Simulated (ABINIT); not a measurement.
# Zone-centre vibrations of LiBeH₃

LiBeH₃ (space group Pm3̄m, No. 221), with a = 3.124 Å. The modes were computed with LDA in ABINIT (a plane-wave cutoff of 599 eV and 8 × 8 × 8 k-points), at the computed lattice constants. Each line is drawn with a width of 10 cm⁻¹, chosen for the plot; the lines are those of transverse modes, and the longitudinal ones of polar modes lie higher.

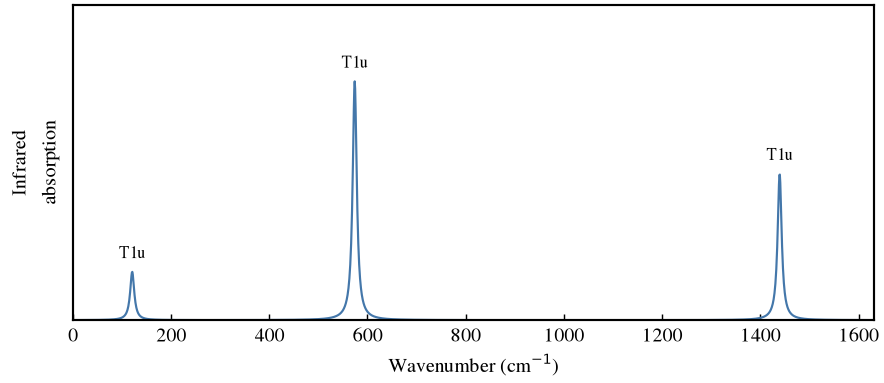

## Exercises

1. At which wavenumber is the strongest infrared line?
2. How many lines does the infrared spectrum show, counting those above 3 % of the strongest?

## Answers

1. 574.3 cm⁻¹.
2. Three, although there are 12 optical modes at the zone centre.

Away from the zone centre this structure has imaginary frequencies with LDA, so it isn't stable at this level.

This is a hypothetical crystal: its structure was drawn up for calculations, not measured.

Wall times in the study that this comes from, which may hold more runs than are used here (ABINIT, LDA, LiBeH3, 5 atoms, k-mesh 8×8×8, cutoff 22 Ha), on shared hosts:

| run | hardware | wall time |
| --- | --- | --- |
| single point | 4 MPI ranks of Arm Neoverse N1 | 6.4 s |
| zone-centre linear response | 4 MPI ranks of Arm Neoverse N1 | 2.3 min |
| zone-centre analysis | 1 thread of Arm Neoverse N1 | 0.56 s |

Each time is that of one step. Some steps read the files of earlier runs, which need not all be listed here.
